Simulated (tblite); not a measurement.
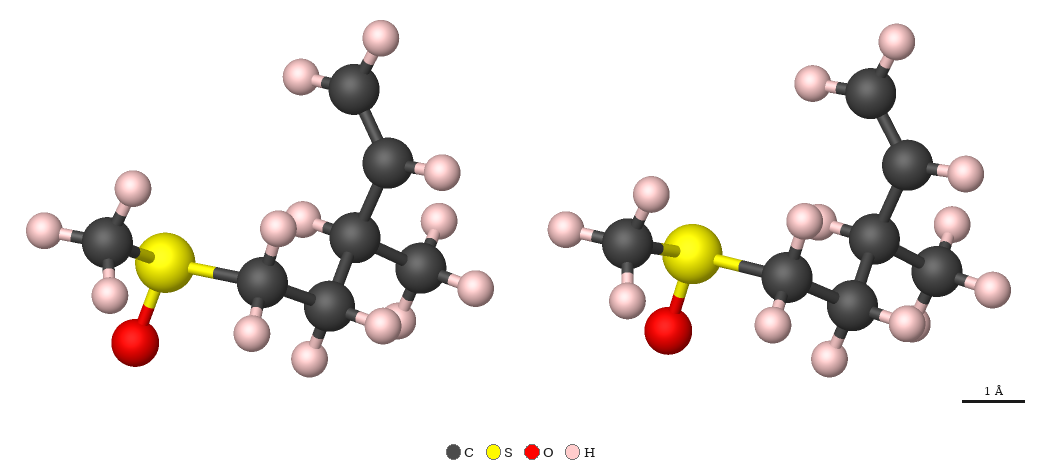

Two geometries of C₇H₁₄OS, drawn at one scale. One is the start of a relaxation, the other its converged end. A ball-and-stick model, seen from a free direction.

Computed with GFN2-xTB geometry optimisation, gas phase (tblite 0.8.0). 

> Which geometry has the lower energy?

The right one is the relaxed one. Over 98 geometry steps the energy falls by 3.88 kcal/mol. The largest move after the best rigid fit is that of the O atom, 0.33 Å. Largest moves by element: O 0.33 Å, H 0.28 Å, S 0.19 Å, C 0.12 Å. Among the contacts that change: O–S 1.508 → 1.464 Å, C–S 1.808 → 1.850 Å, C–S 1.827 → 1.860 Å, C–C 1.529 → 1.499 Å. Bond angles that change, for instance: C–C–S 111.8° → 108.9°, C–C–C 114.6° → 112.0°, C–C–H 106.3° → 108.9°.

The GFN2-xTB geometry optimisation behind this (23 atoms in its input) took 2.2 s (wall time) on one thread of Intel Xeon at 2.7 GHz, with a peak memory of 0.18 GiB. The host was shared with other jobs, which can slow a run.
